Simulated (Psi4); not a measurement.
**C3H2N (SMILES [H]/[C]=C\C#N): U-r2SCAN/6-311+G(d,p) (density fitting with cc-pvqz-jkfit, sweep point 5)**

Aim: the vertical ionisation energy of C3H2N at U-r2SCAN/6-311+G** (density fitting with cc-pvqz-jkfit, sweep point 5), from 2 runs. 

The results are computed with Psi4 1.11.

2 further runs of the same task are left out: 2 that didn't finish.

## (1) The molecule

The species is C3H2N (6 atoms), meant as a doublet with charge 0. As SMILES, `[H]/[C]=C\C#N`. Geometry: relaxed at GFN2-xTB.

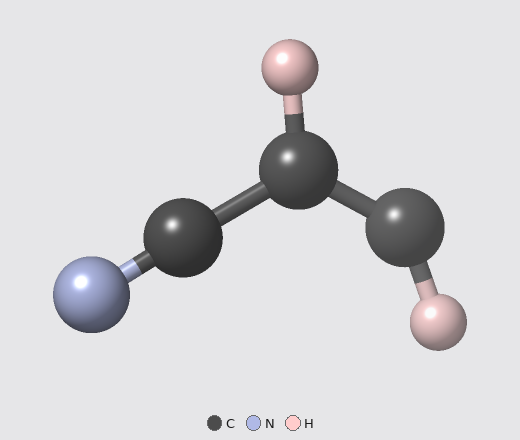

Viewed from a chosen angle; carbon dark grey, nitrogen light blue, hydrogen pink.

## (2) A single-point energy at U-r2SCAN/6-311+G(d,p) (density fitting with cc-pvqz-jkfit, sweep point 5)

input.in

```
memory 1.6 GB

molecule m {
  0 2
  C     -1.95403350     1.04307213    -1.05049875
  C     -0.23360794     0.74466548     0.67742902
  C      1.64432629    -1.17098769     0.50215692
  N      3.13214546    -2.73031410     0.31437484
  H     -2.48633156     0.19930941    -2.79894895
  H     -0.10249874     1.91427367     2.35548692
  units au
  symmetry c1
}

set basis 6-311+G**
set reference uks
set puream true
set scf_type df
set dft_radial_points 99
set dft_spherical_points 590
set df_basis_scf cc-pvqz-jkfit
set maxiter 150

energy_value, wavefunction = energy('r2scan', return_wfn=True)
```

On the command line:

```console
$ psi4 input.in input.out -n 1
```

input.out:

```text
[...]
  Running in c1 symmetry.
[...]
  Nuclear repulsion =   84.373554910344112
[...]
  Multiplicity = 2
[...]
  Nalpha       = 14
  Nbeta        = 13
[...]
    Number of basis functions: 100
[...]
   @DF-UKS iter   1:  -169.78708260807610   -4.46353e-01   7.70047e-03 DIIS/ADIIS
[...]
   @DF-UKS iter  12:  -170.08764445410026   -2.87714e-08   4.51227e-07 DIIS
[...]
   @S^2 Observed:                7.708373543E-01
[...]
    Orbital Energies [Eh]
    ---------------------
    Alpha Occupied:
       1A    -14.169131     2A    -10.111944     3A    -10.104025
       4A    -10.087410     5A     -0.894830     6A     -0.808176
       7A     -0.633815     8A     -0.528545     9A     -0.468745
      10A     -0.373476    11A     -0.346089    12A     -0.328717
      13A     -0.291101    14A     -0.267952
    Alpha Virtual:
      15A     -0.098279    16A     -0.007447    17A      0.020587
      18A      0.033695    19A      0.059912    20A      0.060552
      21A      0.072894    22A      0.092404    23A      0.100265
      24A      0.115002    25A      0.118540    26A      0.129478
[...]
  @DF-UKS Final Energy:  -170.08764445410026
   => Energetics <=
    Nuclear Repulsion Energy =             84.3735549103441116
    One-Electron Energy =                -394.9599946554740768
    Two-Electron Energy =                 164.2359177092425284
    DFT Exchange-Correlation Energy =     -23.7371224182128202
    Empirical Dispersion Energy =           0.0000000000000000
    VV10 Nonlocal Energy =                  0.0000000000000000
    Total Energy =                       -170.0876444541002570
[...]
 Multipole Moments:
 ------------------------------------------------------------------------------------
     Multipole            Electronic (a.u.)      Nuclear  (a.u.)        Total (a.u.)
 ------------------------------------------------------------------------------------
 L = 1.  Multiply by 2.5417464519 to convert [e a0] to [Debye]
 Dipole X            :          0.9911671           -1.9505093           -0.9593422
 Dipole Y            :         -0.7447774            1.5993096            0.8545322
 Dipole Z            :          0.2524353           -0.3253029           -0.0728675
 Magnitude           :                                                    1.2868070
[...]
```

It took 42 s on 1 thread of AMD EPYC 9R45 (Zen 5), shared host; peak memory 1.3 GiB.

## (3) The singlet cation, same level

input.in

```
memory 1.6 GB

molecule {
  1 1
  C     -1.95403350     1.04307213    -1.05049875
  C     -0.23360794     0.74466548     0.67742902
  C      1.64432629    -1.17098769     0.50215692
  N      3.13214546    -2.73031410     0.31437484
  H     -2.48633156     0.19930941    -2.79894895
  H     -0.10249874     1.91427367     2.35548692
  units bohr
  symmetry c1
}

set basis 6-311+G**
set puream true
set scf_type df
set dft_radial_points 99
set dft_spherical_points 590
set df_basis_scf cc-pvqz-jkfit

energy("r2scan")
```

On the command line:

```console
$ psi4 input.in input.out -n 1
```

input.out:

```text
[...]
  Running in c1 symmetry.
[...]
  Nuclear repulsion =   84.373554910344112
[...]
  Multiplicity = 1
[...]
  Nalpha       = 13
  Nbeta        = 13
[...]
    Number of basis functions: 100
[...]
   @DF-RKS iter   1:  -169.41002831593880   -6.92989e-02   7.35139e-03 ADIIS/DIIS
[...]
   @DF-RKS iter  11:  -169.69117457454087   -7.19979e-09   8.39808e-08 DIIS
[...]
    Orbital Energies [Eh]
    ---------------------
    Doubly Occupied:
       1A    -14.426430     2A    -10.464830     3A    -10.396076
       4A    -10.341579     5A     -1.142218     6A     -1.088905
       7A     -0.904569     8A     -0.808822     9A     -0.741868
      10A     -0.631777    11A     -0.575640    12A     -0.563751
      13A     -0.548807
[...]
  @DF-RKS Final Energy:  -169.69117457454087
   => Energetics <=
    Nuclear Repulsion Energy =             84.3735549103441116
    One-Electron Energy =                -387.6030340857779493
    Two-Electron Energy =                 156.8933798531374464
    DFT Exchange-Correlation Energy =     -23.3550752522444931
    Empirical Dispersion Energy =           0.0000000000000000
    VV10 Nonlocal Energy =                  0.0000000000000000
    Total Energy =                       -169.6911745745408666
[...]
 Multipole Moments:
 ------------------------------------------------------------------------------------
     Multipole            Electronic (a.u.)      Nuclear  (a.u.)        Total (a.u.)
 ------------------------------------------------------------------------------------
 L = 1.  Multiply by 2.5417464519 to convert [e a0] to [Debye]
 Dipole X            :         -0.0865318           -1.9505093           -2.0370411
 Dipole Y            :         -0.0054394            1.5993096            1.5938701
 Dipole Z            :         -0.1139108           -0.3253029           -0.4392137
 Magnitude           :                                                    2.6235219
[...]
```

It took 24 s on 1 thread of AMD EPYC 9R45 (Zen 5), shared host; peak memory 1.3 GiB.

## (4) Outcome

Level: U-r2SCAN/6-311+G** (density fitting with cc-pvqz-jkfit, sweep point 5).

| quantity | value |
| --- | --- |
| doublet C3H2N: total energy | -170.08764 Eh |
| doublet C3H2N: dipole moment | 3.27 D |
| doublet C3H2N: HOMO energy (highest over α and β) | -7.29 eV |
| doublet C3H2N: LUMO energy (lowest over α and β) | -3.54 eV |
| doublet C3H2N: ⟨S²⟩ | 0.771 |
| singlet cation: total energy | -169.69117 Eh |
| singlet cation: HOMO energy | -14.93 eV |
| singlet cation: LUMO energy | -13.73 eV |
| singlet cation: HOMO–LUMO gap | 1.20 eV |
| vertical ionisation energy (to the singlet cation) | 10.788 eV |

In words: The vertical ionisation energy comes to 10.79 eV (1041 kJ/mol). Only the singlet of the ionised species was computed; a triplet could lie lower.
